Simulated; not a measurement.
# LuSe: what the fields show

```xyz
8
Lattice="5.6246 0.0000 0.0000 0.0000 5.6246 0.0000 0.0000 0.0000 5.6246" Properties=species:S:1:pos:R:3 pbc="T T T"
Lu    2.8123    0.0000    0.0000
Lu    0.0000    2.8123    0.0000
Lu    0.0000    0.0000    2.8123
Lu    2.8123    2.8123    2.8123
Se    0.0000    0.0000    0.0000
Se    2.8123    2.8123    0.0000
Se    2.8123    0.0000    2.8123
Se    0.0000    2.8123    2.8123
```

Space group Fm-3m; a generated structure, not necessarily the stable one; built by placing these elements on a known structure type; computed pressure about −3 GPa in this cell; computed without spin polarisation.

Theory: DFT PBEsol, scalar-relativistic, plane waves, PAW.

In a PAW calculation such maps are meaningful between the atoms, not at the nuclei.

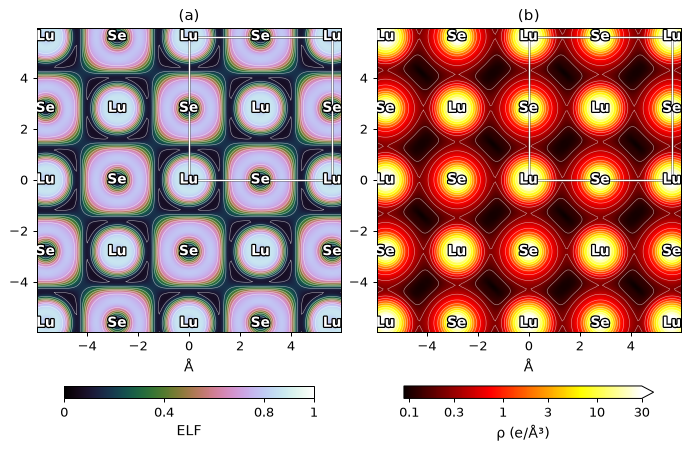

Figure 1. (a) electron localisation function; (b) valence pseudo-density on the (100) plane of the conventional cell.

### Read the bonding off the picture.

Atoms in the plane: Lu and Se.
Lu–Se (2.81 Å): the density is about 0.27 e/Å³ at the midpoint; the ELF is about 0.25 at the midpoint: no shared electron pair shows on this line.
Between the atoms the lowest density in this plane is 0.09 e/Å³.
The features right at Lu lie inside the PAW spheres, where the map follows smoothed inner orbitals and isn't to be read closely.

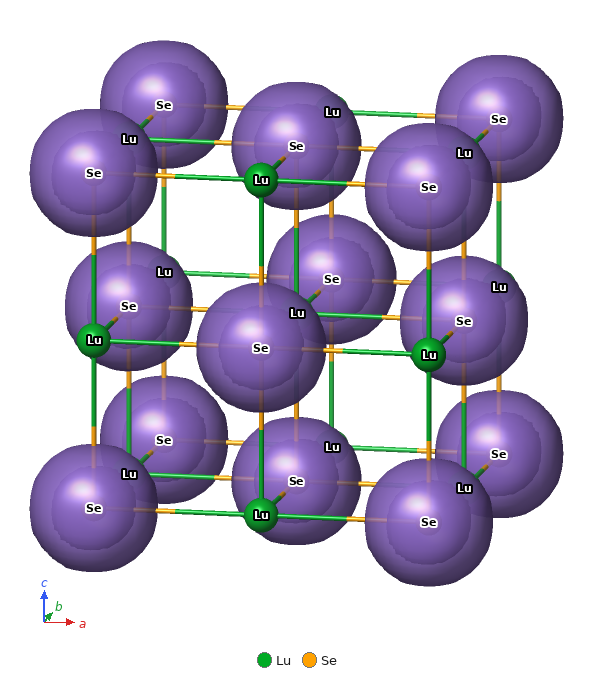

Figure 2. Isosurface of the ELF at 0.75 (purple), seen slightly off an axis. Core shells and regions of very low density are left out. Sticks mark near contacts.

### Identify the bonds, lone pairs and shells in this picture.

The surface consists of four regions wrapped around Se (the valence shell of each), counted in one cell of 8 atoms. Regions shared between cells count once.

### Metal or insulator at this level of theory?

It is gapless in this calculation (a metal or semimetal).

Run time: a run of the PBEsol single point behind this (2 atoms in its input) took 3.7 s of wall time on 2 threads of Intel Xeon 6975P-C (Granite Rapids), with a peak memory of 0.5 GiB. Launch command: `dft run input.yaml --threads 2 --pin off --max-ram 5120MiB --backend cpu --events-out ev --progress --plain --runs-dir out`. The host was shared, and the program was a development build.
